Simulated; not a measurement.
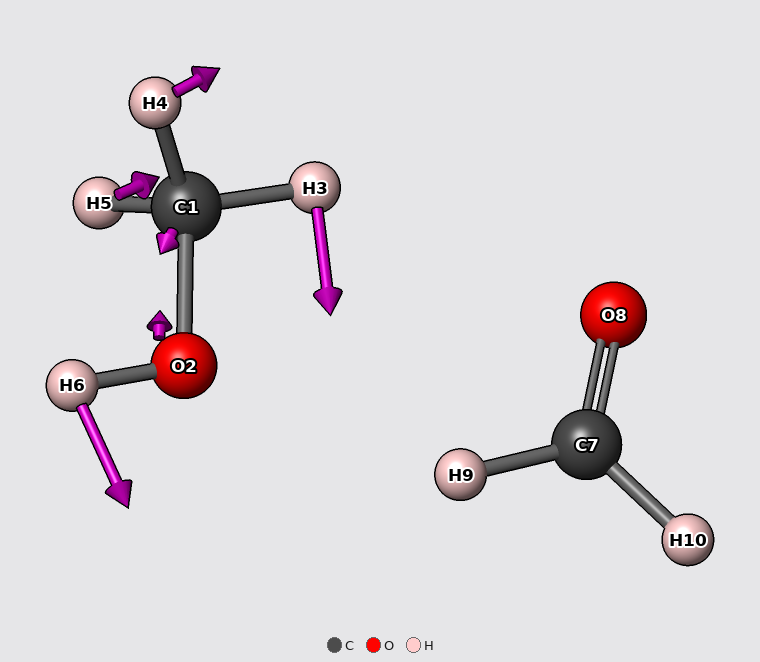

The arrows show one normal mode. Harmonic vibrations computed with RKS PBE0-D4/def2-TZVP at a stationary point of the same level.

**At what wavenumber does it lie?**

1067 cm⁻¹; it is mode 8 of 24 counted from the lowest.

The PBE0-D4/def2-TZVP vibrational analysis behind this (10 atoms in its input) took 46 s (wall time) on 4 threads of Arm Neoverse V2. The host was shared, so the time is rough. The program was a development build.
